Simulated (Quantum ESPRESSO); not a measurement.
# Bands of SnTe along high-symmetry lines

A single layer of SnTe with a rectangular cell, 3.2 Å from its lowest to its highest nuclei, a = 4.597 Å and b = 4.541 Å in the plane. The plot shows bands computed with PBE in Quantum ESPRESSO (a plane-wave cutoff of 1197 eV). Dots are the computed points. Zero is the top of the valence band.

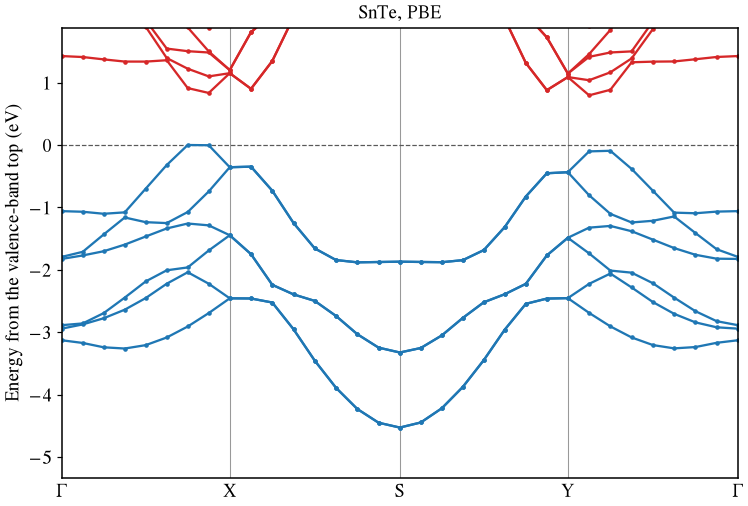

On the lines shown, the highest filled state is between X and Γ (about 25 % of the way from X), the lowest empty one between Y and Γ (about 12 % of the way from Y). The gap between them is 0.80 eV and indirect; the smallest vertical gap is 0.84 eV, between X and Γ (about 12 % of the way from X). The top valence bands (6 of them) reach down to −4.5 eV. Spin–orbit coupling is left out.

| point | highest filled (eV) | lowest empty (eV) | difference (eV) |
| --- | --- | --- | --- |
| Γ | −1.06 | 1.43 | 2.49 |
| X | −0.36 | 1.15 | 1.51 |
| S | −1.87 | 2.65 | 4.52 |
| Y | −0.44 | 1.09 | 1.52 |

Some of these levels lie outside the frame of the plot.

Measured cost of this study's runs, whether or not they are used above (Quantum ESPRESSO's pw.x, PBE, SnTe, 4 atoms, cutoff 88 Ry), all on 4 MPI ranks of Arm Neoverse V2, shared host:

| run | k-mesh | wall time |
| --- | --- | --- |
| SCF | 8×8×1 | 3.3 min |
| bands at fixed density | – | 49 s |

Each time is that of one step. Some steps read the files of earlier runs, which need not all be listed here.

[This study's Quantum ESPRESSO runs used version 7.5.]
